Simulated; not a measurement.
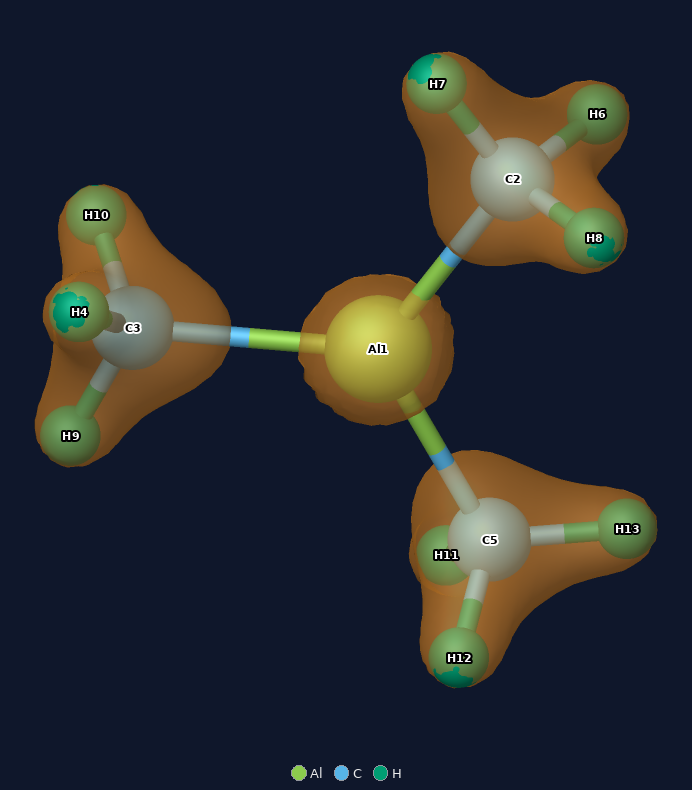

Figure 1: C3H9Al. Isosurface of the total electron density at 1 e/Å³ (orange), seen at a tilt.

The reactant side of a reaction path; geometry: PBE0-D4/def2-TZVP.

Method: RKS PBE0-D4/def2-TZVPP.

Input

```
crystal:
  periodic: [false, false, false]
  atoms:
    - {symbol: Al, position_ang: [0.001396, -0.001311, -0.000662]}
    - {symbol: C, position_ang: [0.744977, 0.599970, 1.708215]}
    - {symbol: C, position_ang: [-0.378199, -1.900325, -0.290953]}
    - {symbol: H, position_ang: [0.497927, -2.519433, -0.068805]}
    - {symbol: C, position_ang: [-0.365730, 1.299083, -1.417975]}
    - {symbol: H, position_ang: [0.049666, 1.278996, 2.215489]}
    - {symbol: H, position_ang: [0.968286, -0.218099, 2.397689]}
    - {symbol: H, position_ang: [1.667551, 1.171806, 1.557550]}
    - {symbol: H, position_ang: [-0.700602, -2.128662, -1.310035]}
    - {symbol: H, position_ang: [-1.168694, -2.242265, 0.387828]}
    - {symbol: H, position_ang: [-1.378363, 1.179804, -1.817893]}
    - {symbol: H, position_ang: [0.313337, 1.143691, -2.264928]}
    - {symbol: H, position_ang: [-0.251451, 2.336945, -1.095319]}
basis:
  gaussian: {orbitals: def2-TZVPP}
hamiltonian: {xc: pbe0, dispersion: d4}
output: {orbitals: {seedname: orbitals}}
```

Launched as:

```sh
dft run in.yaml --threads 4 --pin off --events-out ev --progress --plain --max-ram 9574MiB
```

### Which contacts does the surface bridge?

At this value the surface falls into four separate pieces. It bridges the sampled C–H (1.09 Å) contacts, where the density stays above the isovalue. It is pinched off along the sampled C–Al (1.96 Å) contacts. On the grid the lowest density along these lines, outside the cores, is 0.62 e/Å³ (C–Al, 1.96 Å) and 1.8 e/Å³ (C–H, 1.09 Å).

Timing: a run of the PBE0-D4/def2-TZVPP calculation behind this (13 atoms in its input) took 2.1 s (wall time) on 4 threads of Arm Neoverse V2. The host was shared, and the program was a development build.
